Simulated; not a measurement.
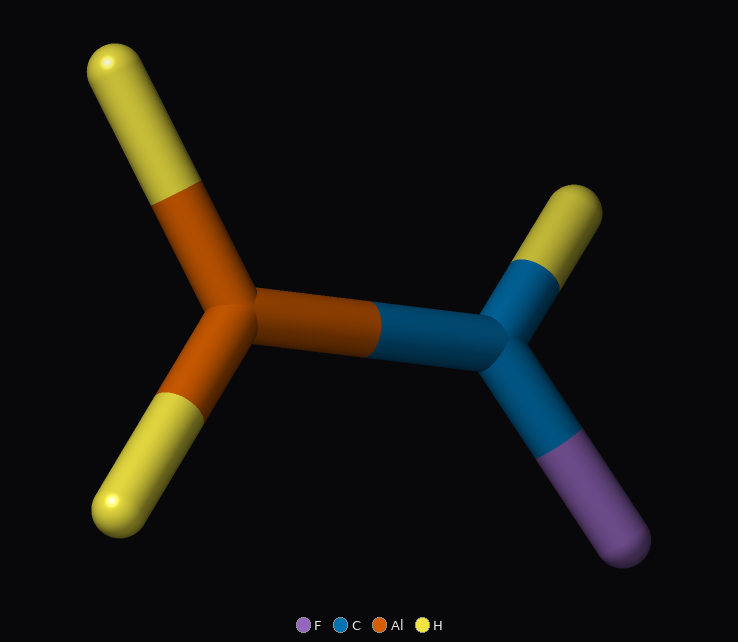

Charge −1, singlet. Computed geometry: PBE0-D4/def2-TZVPD optimisation. No frequency run is at hand to confirm it as a minimum. Method: RHF-CCSD(T), frozen core/def2-TZVPPD.

Give the T1 diagnostic at this level.

Answer. 0.018.

Cost: the CCSD(T)/def2-TZVPPD run behind this (6 atoms in its input) took 27 s (wall time) on 2 threads of Arm Neoverse V2. The host was shared, and the program was a development build.
